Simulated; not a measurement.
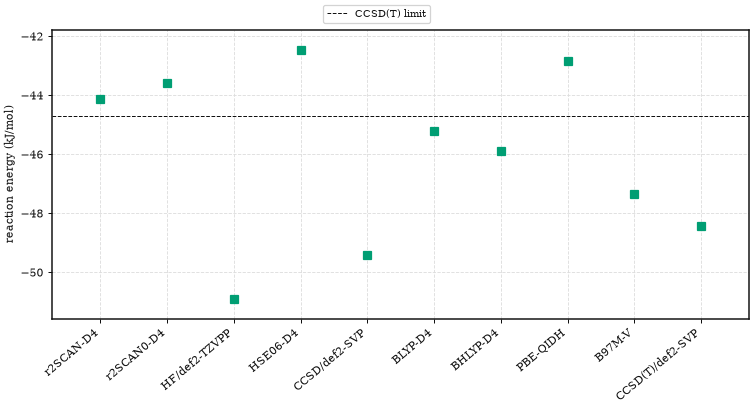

Electronic reaction energy of CH₅AlOS ([OH][AlH][CH2]S) + HF (F) → CH₄AlFS ([F][AlH][CH2]S) + H₂O (O) (SMILES in brackets) at several levels (functionals in def2-TZVPP unless a basis is named), isolated molecules at PBE0-D4 triple-zeta geometries, minima by their frequencies, no zero-point or thermal terms. The line is frozen-core CCSD(T) at the basis limit (MP2 extrapolated from triple and quadruple zeta, plus CCSD(T) less MP2 in a smaller set). PBE-QIDH holds a correlation term that converges slowly with the basis, so part of the distance to the limit is basis error. No dispersion term is added to PBE-QIDH. The distance of CCSD/def2-SVP and CCSD(T)/def2-SVP to the limit includes basis error.

### Which level comes closest to the line (CCSD(T) limit), and which misses most?

Closest BLYP-D4 (−45.2 kJ/mol) and r2SCAN-D4 (−44.1 kJ/mol), against −44.7 kJ/mol; farthest HF/def2-TZVPP (−50.9 kJ/mol).

### What do zero-point energy and temperature add?

Zero-point change 2.0 kJ/mol; at 298.15 K and 1 bar the CCSD(T) limit plus thermal terms gives an enthalpy of reaction of −42.9 and a free energy of −43.2 kJ/mol (harmonic PBE0-D4 modes, ideal gas).

Note: one conformer of each flexible molecule.
